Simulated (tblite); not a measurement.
# Geometry relaxation of CH₉FOSi₃

- system: CH₉FOSi₃
- method: GFN2-xTB geometry optimisation, gas phase (tblite 0.8.0)

It belongs to a series of runs on one base structure; here: S replaced by O.

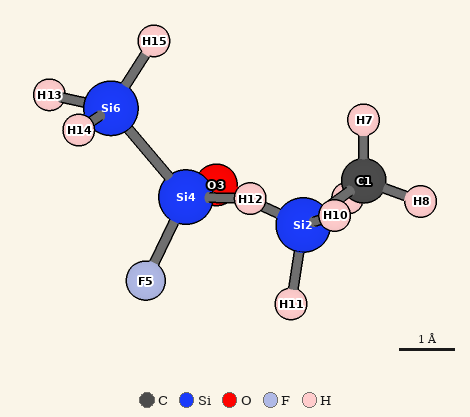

Fig. 1: The starting structure (ball-and-stick view, seen at a tilt; atoms are numbered from 1 in the order of the input). Bond lengths as drawn: C–H 1.10 to 1.12 Å, C–Si 1.85 Å, F–Si 1.69 Å, H–Si 1.46 to 1.49 Å, O–Si 1.71 to 1.74 Å and Si–Si 2.22 Å.

### Results in brief

```json
{"quantity": "outcome", "value": "converged"}
{"quantity": "total energy", "value": "−568.2756 eV"}
{"quantity": "hardware", "value": "1 CPU thread, shared host"}
{"quantity": "wall time", "value": "1.9 s"}
{"quantity": "peak memory", "value": "0.18 GiB"}
```

### Input
```
{"job": {"kind": "relax", "xc": "GFN2-xTB", "basis": "xTB"}, "charge": 0, "multiplicity": 1}
C     -2.931100     0.168300     0.662500
Si    -1.469000    -0.578100    -0.185200
O     -0.015300    -0.450600     0.765400
Si     1.268800    -0.387100    -0.361800
F      1.679600    -1.984300    -0.722700
Si     3.003200     0.780300     0.376700
H     -2.695100     1.195400     1.029300
H     -3.739100     0.242300    -0.107200
H     -3.276800    -0.501600     1.469500
H     -1.202800     0.149400    -1.429100
H     -1.645300    -2.019700    -0.468800
H      0.760700     0.235700    -1.581000
H      3.474600     0.355500     1.708900
H      4.130400     0.594000    -0.575000
H      2.652900     2.208600     0.374100
```

The first line tells a small driver script what to run in tblite; the rest is the geometry in Å.

Command:
```bash
OMP_NUM_THREADS=1 python <driver script> task.json out
```

### Log
```
step      E/eV     max force
  0    -567.11635    3.132
  1    -567.40302    2.067
  2    -567.54032    1.185
  3    -567.58457    0.880
  4    -567.66626    0.545
  5    -567.69150    0.597
  6    -567.79467    0.609
  7    -567.83451    0.420
  8    -567.86322    0.379
  9    -567.88758    0.386
 10    -567.91422    0.433
 11    -567.94034    0.412
 12    -567.96550    0.400
 13    -567.98479    0.301
 14    -567.99749    0.306
 15    -568.00775    0.294
 16    -568.01755    0.325
 17    -568.02914    0.333
 18    -568.04431    0.326
 19    -568.06405    0.421
 20    -568.08550    0.396
 21    -568.10146    0.229
 22    -568.10885    0.215
 23    -568.11277    0.165
 24    -568.11796    0.227
 25    -568.12461    0.255
 26    -568.13159    0.180
 27    -568.13669    0.138
 28    -568.14033    0.169
 29    -568.14419    0.180
 30    -568.14913    0.232
 31    -568.15539    0.234
 32    -568.16281    0.162
 33    -568.16757    0.167
 34    -568.17338    0.177
 35    -568.17878    0.163
 36    -568.18241    0.155
 37    -568.18523    0.156
 38    -568.18819    0.155
 39    -568.19082    0.134
 40    -568.19300    0.144
 41    -568.19482    0.135
 42    -568.19668    0.158
 43    -568.19902    0.163
 44    -568.20115    0.106
 45    -568.20272    0.089
 46    -568.20450    0.113
 47    -568.20714    0.142
 48    -568.21068    0.182
 49    -568.21441    0.178
 50    -568.21724    0.111
 51    -568.21898    0.088
 52    -568.22043    0.107
 53    -568.22205    0.100
 54    -568.22360    0.138
 55    -568.22523    0.141
 56    -568.22686    0.099
 57    -568.22886    0.107
 58    -568.23042    0.125
 59    -568.23242    0.136
 60    -568.23419    0.108
 61    -568.23574    0.095
 62    -568.23708    0.089
 63    -568.23863    0.120
 64    -568.24049    0.151
 65    -568.24242    0.114
 66    -568.24379    0.093
 67    -568.24465    0.105
 68    -568.24546    0.098
 69    -568.24704    0.082
 70    -568.24881    0.091
 71    -568.25104    0.091
 72    -568.25273    0.084
 73    -568.25380    0.075
 74    -568.25475    0.098
 75    -568.25580    0.103
 76    -568.25706    0.091
 77    -568.25812    0.059
 78    -568.25869    0.060
 79    -568.25914    0.066
 80    -568.25968    0.078
 81    -568.26029    0.053
 82    -568.26087    0.057
 83    -568.26126    0.040
 84    -568.26142    0.044
 85    -568.26154    0.032
 86    -568.26167    0.026
 87    -568.26188    0.028
 88    -568.26199    0.022
 89    -568.26205    0.016
 90    -568.26208    0.013
 91    -568.26210    0.012
 92    -568.26214    0.019
 93    -568.26223    0.030
 94    -568.26238    0.035
 95    -568.26258    0.030
 96    -568.26276    0.029
 97    -568.26288    0.027
 98    -568.26298    0.026
 99    -568.26312    0.027
100    -568.26335    0.050
101    -568.26365    0.055
102    -568.26373    0.098
103    -568.26417    0.035
104    -568.26440    0.033
105    -568.26478    0.045
106    -568.26521    0.061
107    -568.26597    0.077
108    -568.26667    0.050
109    -568.26707    0.039
110    -568.26719    0.068
111    -568.26746    0.045
112    -568.26779    0.043
113    -568.26853    0.044
114    -568.26912    0.042
115    -568.26963    0.064
116    -568.26998    0.043
117    -568.27022    0.031
118    -568.27031    0.022
119    -568.27044    0.027
120    -568.27060    0.030
121    -568.27088    0.040
122    -568.27120    0.041
123    -568.27148    0.035
124    -568.27162    0.021
125    -568.27168    0.016
126    -568.27172    0.016
127    -568.27179    0.020
128    -568.27186    0.026
129    -568.27194    0.025
130    -568.27203    0.021
131    -568.27209    0.018
132    -568.27215    0.022
133    -568.27221    0.018
134    -568.27227    0.018
135    -568.27231    0.016
136    -568.27235    0.016
137    -568.27240    0.017
138    -568.27247    0.020
139    -568.27256    0.021
140    -568.27269    0.022
141    -568.27287    0.025
142    -568.27312    0.038
143    -568.27344    0.046
144    -568.27382    0.045
145    -568.27415    0.042
146    -568.27436    0.025
147    -568.27448    0.026
148    -568.27458    0.026
149    -568.27470    0.037
150    -568.27489    0.045
151    -568.27519    0.042
152    -568.27544    0.030
153    -568.27551    0.021
154    -568.27557    0.015
155    -568.27560    0.015
156    -568.27562    0.011
157    -568.27564    0.008
```

### Trajectory as extended XYZ (Å, eV, eV/Å), 7 of the 158 frames kept, from step=0 to step=157
```
15
Properties=species:S:1:pos:R:3:forces:R:3 step=0 energy=-567.11635
C    -2.9311    0.1683    0.6625   -0.8560   0.5590   0.1520
Si   -1.4690   -0.5781   -0.1852    1.4720  -0.7730   0.7260
O    -0.0153   -0.4506    0.7654   -0.2210  -0.0130  -3.1240
Si    1.2688   -0.3871   -0.3618   -0.8980  -1.7670   0.8800
F     1.6796   -1.9843   -0.7227   -0.6260   1.6320   0.2680
Si    3.0032    0.7803    0.3767    1.0100   0.2610   0.4660
H    -2.6951    1.1954    1.0293   -0.4580  -0.9490  -0.0700
H    -3.7391    0.2423   -0.1072    0.5800   0.0130   0.8690
H    -3.2768   -0.5016    1.4695    0.0690   0.7510  -0.3250
H    -1.2028    0.1494   -1.4291   -0.4740  -0.0100   0.0210
H    -1.6453   -2.0197   -0.4688    0.0750   0.3530   0.0790
H     0.7607    0.2357   -1.5810    0.3440  -0.3680  -0.1510
H     3.4746    0.3555    1.7089    0.0350   0.2200  -0.1610
H     4.1304    0.5940   -0.5750   -0.2240   0.1200   0.2790
H     2.6529    2.2086    0.3741    0.1710  -0.0300   0.0910
15
Properties=species:S:1:pos:R:3:forces:R:3 step=26 energy=-568.13159
C    -2.9073    0.1805    0.7985   -0.0040  -0.0020   0.0460
Si   -1.6700   -0.5772   -0.4288   -0.1460   0.0010   0.0970
O    -0.1312   -0.1668   -0.0571   -0.0070   0.0940   0.0620
Si    1.3886   -0.3039   -0.6014    0.0740  -0.0700  -0.0860
F     1.7455   -1.8742   -0.4678   -0.0610  -0.0640  -0.0250
Si    3.0459    0.8133    0.5245   -0.1720  -0.0530  -0.0090
H    -2.6333    1.1563    1.1898    0.0930  -0.0330  -0.0630
H    -3.8729    0.2873    0.3135    0.0220   0.0250  -0.0810
H    -3.0751   -0.4791    1.6469    0.1220   0.0330   0.0150
H    -1.8970   -0.1087   -1.8004    0.0010   0.0160   0.0510
H    -1.7844   -2.0307   -0.3318    0.0680  -0.0640  -0.0690
H     1.3322   -0.1315   -2.0520   -0.0030  -0.0190  -0.0010
H     3.4131    0.3349    1.8568   -0.0550  -0.0510   0.0900
H     4.2587    0.6647   -0.2809    0.0790   0.0310  -0.0510
H     2.7827    2.2430    0.6456   -0.0120   0.1570   0.0240
15
Properties=species:S:1:pos:R:3:forces:R:3 step=52 energy=-568.22043
C    -2.6554    0.2293    0.8694   -0.0410  -0.0190   0.0160
Si   -1.6466   -0.5794   -0.5139   -0.0650   0.0790  -0.0330
O    -0.1265   -0.0012   -0.3762    0.0070  -0.0600   0.0030
Si    1.3948   -0.3647   -0.7895    0.0140  -0.0590  -0.0040
F     1.5550   -1.9440   -0.4683    0.0140   0.0090  -0.0570
Si    2.8051    0.8027    0.5863   -0.0310  -0.0100  -0.0300
H    -2.3228    1.2416    1.0864    0.0040  -0.0500  -0.0250
H    -3.7047    0.2792    0.5880    0.0660  -0.0230   0.0280
H    -2.5931   -0.3463    1.7898    0.0000   0.0540  -0.0030
H    -2.1032   -0.1589   -1.8430    0.0050  -0.0270   0.0200
H    -1.5970   -2.0372   -0.4023   -0.0480   0.0330   0.0030
H     1.4649   -0.3576   -2.2508    0.0370   0.0040   0.0770
H     2.9610    0.2619    1.9421   -0.0350  -0.0190   0.0160
H     4.1452    0.7752   -0.0066    0.0650   0.0450  -0.0130
H     2.4190    2.2073    0.7441    0.0090   0.0450   0.0030
15
Properties=species:S:1:pos:R:3:forces:R:3 step=78 energy=-568.25869
C    -2.4192    0.3072    0.9270    0.0040  -0.0090   0.0140
Si   -1.7060   -0.5932   -0.5804   -0.0060   0.0290  -0.0070
O    -0.1180   -0.2471   -0.6492    0.0160  -0.0230   0.0130
Si    1.4595   -0.4807   -0.8930    0.0200   0.0030   0.0210
F     1.7130   -2.0531   -0.6148    0.0040  -0.0150   0.0060
Si    2.5825    0.7930    0.6466   -0.0090   0.0190   0.0060
H    -2.1782    1.3675    0.9157   -0.0390  -0.0190  -0.0160
H    -3.5012    0.2061    0.9402    0.0360   0.0470   0.0080
H    -2.0438   -0.0995    1.8634    0.0120  -0.0090  -0.0360
H    -2.2341   -0.0782   -1.8454   -0.0390  -0.0100   0.0110
H    -1.8743   -2.0400   -0.4536    0.0170  -0.0110  -0.0210
H     1.7083   -0.3994   -2.3275   -0.0290   0.0050  -0.0130
H     2.5781    0.2308    2.0044   -0.0080   0.0170   0.0100
H     3.9940    0.9415    0.2729    0.0130  -0.0020  -0.0110
H     2.0348    2.1531    0.7491    0.0100  -0.0220   0.0170
15
Properties=species:S:1:pos:R:3:forces:R:3 step=105 energy=-568.26478
C    -2.1902    0.3489    0.9308    0.0340   0.0190   0.0220
Si   -1.7436   -0.6135   -0.6396    0.0170   0.0190  -0.0260
O    -0.1584   -0.3706   -0.9110   -0.0070   0.0010  -0.0140
Si    1.4481   -0.5115   -0.9318   -0.0240  -0.0300   0.0090
F     1.7342   -2.0721   -0.6159    0.0220   0.0140  -0.0080
Si    2.3916    0.7836    0.7119   -0.0070  -0.0100  -0.0290
H    -2.0294    1.4161    0.7971   -0.0300  -0.0060   0.0020
H    -3.2288    0.2007    1.2085   -0.0100   0.0120  -0.0290
H    -1.5781    0.0357    1.7729    0.0020  -0.0170   0.0160
H    -2.3934   -0.0790   -1.8388    0.0050   0.0020   0.0310
H    -1.9700   -2.0499   -0.4842    0.0130  -0.0020   0.0120
H     1.8150   -0.3984   -2.3380    0.0140  -0.0080  -0.0040
H     2.2942    0.2153    2.0644   -0.0100   0.0090  -0.0040
H     3.8248    0.9847    0.4542   -0.0320  -0.0010   0.0020
H     1.7797    2.1179    0.7750    0.0120  -0.0020   0.0180
15
Properties=species:S:1:pos:R:3:forces:R:3 step=131 energy=-568.27209
C    -1.9607    0.3891    0.9359    0.0100   0.0050  -0.0060
Si   -1.7189   -0.6068   -0.6595   -0.0070  -0.0050   0.0000
O    -0.1735   -0.4526   -1.1450    0.0000  -0.0060  -0.0030
Si    1.4309   -0.5475   -0.9884    0.0120   0.0060   0.0120
F     1.7383   -2.0946   -0.6315    0.0000   0.0010  -0.0020
Si    2.1688    0.7662    0.7417   -0.0080  -0.0010   0.0060
H    -1.8629    1.4568    0.7568    0.0090   0.0050   0.0010
H    -2.9459    0.2187    1.3576   -0.0180   0.0030   0.0000
H    -1.2268    0.1176    1.6904    0.0040  -0.0080   0.0160
H    -2.4759   -0.0537   -1.7814   -0.0010   0.0010  -0.0080
H    -1.9746   -2.0305   -0.4435    0.0010  -0.0020   0.0030
H     1.9215   -0.4280   -2.3539    0.0000   0.0030  -0.0130
H     1.9636    0.1713    2.0713   -0.0050   0.0020   0.0000
H     3.6089    1.0267    0.6274    0.0000   0.0010  -0.0070
H     1.5027    2.0754    0.7776    0.0030  -0.0050  -0.0020
15
Properties=species:S:1:pos:R:3:forces:R:3 step=157 energy=-568.27564
C    -1.9201    0.3905    0.9452    0.0000   0.0000   0.0000
Si   -1.7223   -0.6304   -0.6408    0.0020  -0.0060  -0.0030
O    -0.1760   -0.5380   -1.1371    0.0030  -0.0010  -0.0030
Si    1.4334   -0.5446   -1.0069    0.0010   0.0020   0.0040
F     1.8275   -2.0805   -0.6917   -0.0020  -0.0010   0.0030
Si    2.1244    0.7729    0.7387   -0.0040  -0.0010  -0.0010
H    -1.6244    1.4255    0.7919   -0.0010  -0.0010  -0.0030
H    -2.9520    0.3912    1.2825    0.0010   0.0000   0.0000
H    -1.3101   -0.0046    1.7542   -0.0030  -0.0030  -0.0020
H    -2.4684   -0.0670   -1.7655   -0.0020   0.0070   0.0030
H    -2.0210   -2.0434   -0.4087    0.0010   0.0010   0.0040
H     1.8966   -0.3686   -2.3766   -0.0040   0.0020  -0.0040
H     1.8804    0.1889    2.0663    0.0000   0.0010   0.0000
H     3.5667    1.0320    0.6572    0.0050   0.0030   0.0030
H     1.4608    2.0841    0.7467    0.0030  -0.0030  -0.0020
```

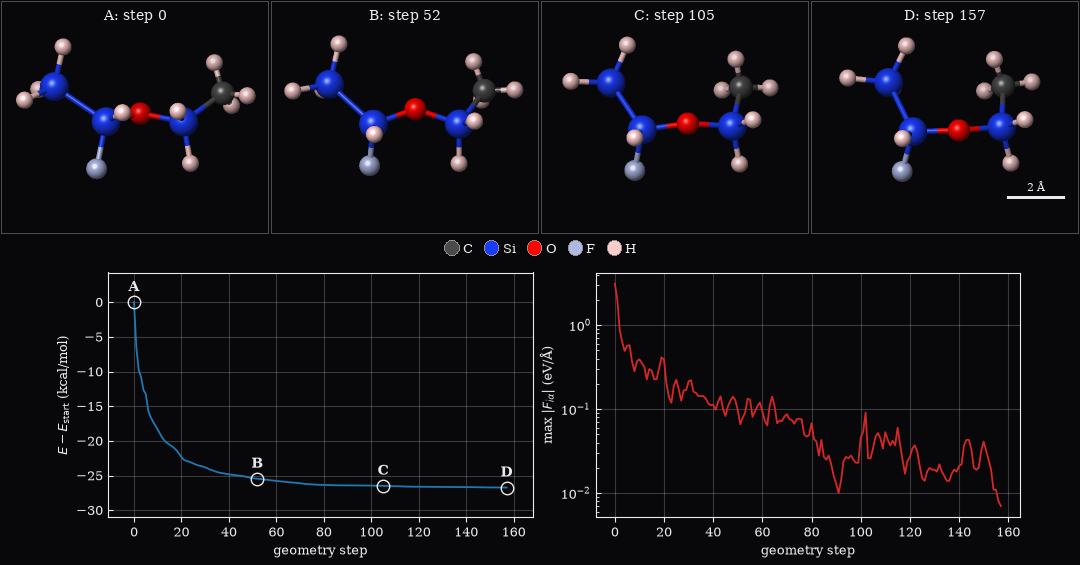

Fig. 2: Frames of the relaxation (ball-and-stick view, seen at a tilt) above the curves, on which the letters mark them (steps are counted from 0).

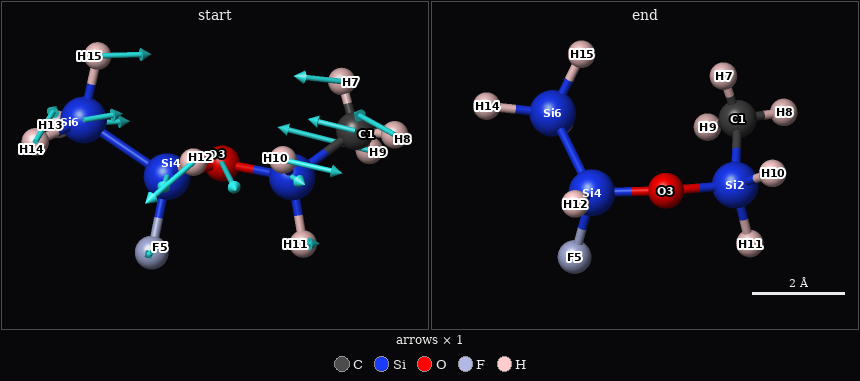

Fig. 3: Before (left) and after (right) the relaxation, at one scale (ball-and-stick view, seen at a tilt). The teal arrows give the displacements, at true length. Over 157 geometry steps the energy falls by 26.7 kcal/mol. Largest force component: 3.1 eV/Å at the start, 0.007 eV/Å at the end. H9 moves most after the best rigid fit: 2.07 Å. Largest moves by element: H 2.07 Å, O 1.90 Å, C 1.08 Å, Si 0.94 Å, F 0.21 Å. Among the contacts that change: Si2–O3 1.742 → 1.627 Å, O3–Si4 1.710 → 1.615 Å, Si4–Si6 2.217 → 2.294 Å, Si4–F5 1.688 → 1.617 Å. Among the angles that change: Si2–O3–Si4 105.6° → 157.3°, Si6–Si4–H12 109.0° → 123.4°, F5–Si4–H12 108.0° → 102.7°. (Atoms are counted from 1 in the order of the input.)

Hardware: one thread of Arm Neoverse N1. The machine was shared with other jobs.
